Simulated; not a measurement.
```xyz
10

Si   -0.9229   -0.0420   -0.7080
Cl    2.7459    1.1165   -0.4425
Cl    0.1925   -0.9961   -2.1401
Cl   -2.9064   -0.4204   -1.0718
H    -0.7179    1.4101   -0.8774
H     3.2036    2.0087    0.3525
C    -0.4681   -0.6739    0.9665
H    -1.0670   -0.1734    1.7311
H     0.5893   -0.4811    1.1604
H    -0.6489   -1.7486    1.0295
```

The product side of a reaction path; geometry: PBE0-D4/def2-TZVP.

Level of theory: RKS PBE0-D4/def2-TZVPP.

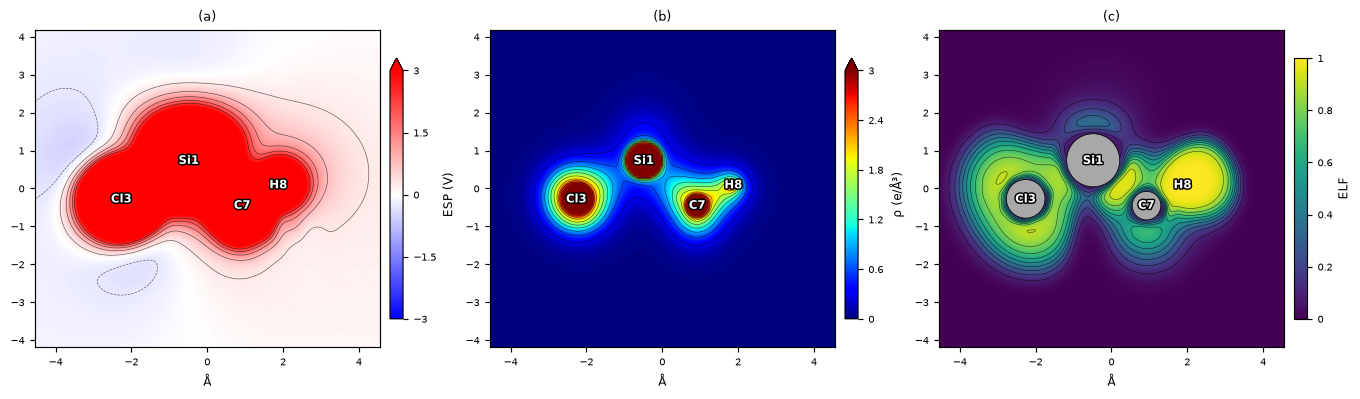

CH₄Cl₂Si···HCl. (a) electrostatic potential; (b) total electron density; (c) electron localisation function on the plane of atoms Cl3, Si1 and C7. Grey discs cover the atomic cores in the ELF map.

Q: Read the bonding off the picture.

A: The section cuts through Si, Cl, C and H sites. C–Si (1.85 Å): ρ is about 1 e/Å³ halfway; the ELF peaks at about 0.95 between the atoms (a covalent bond). Si–Cl (2.05 Å): the density is about 0.92 e/Å³ at the midpoint; the ELF peaks at about 0.85 between the atoms: a shared but strongly polarised pair. C–H (1.09 Å): ρ is about 1.9 e/Å³ halfway; the ELF climbs to about 1 towards the hydrogen, as it does in any bond to H: a covalent bond by its length. The ELF also peaks beside Cl3, away from the bonds: lone-pair regions. Outside the dense part of the complex the potential is most negative (−0.5 V) near Cl3.

The PBE0-D4/def2-TZVPP run behind this (10 atoms in its input) took 2.3 s (wall time) on 8 threads of Arm Neoverse V2. Command: `dft run in.yaml --threads 8 --pin off --events-out ev --progress --plain --max-ram 19148MiB`. The host was shared with other jobs. The program was a development build.
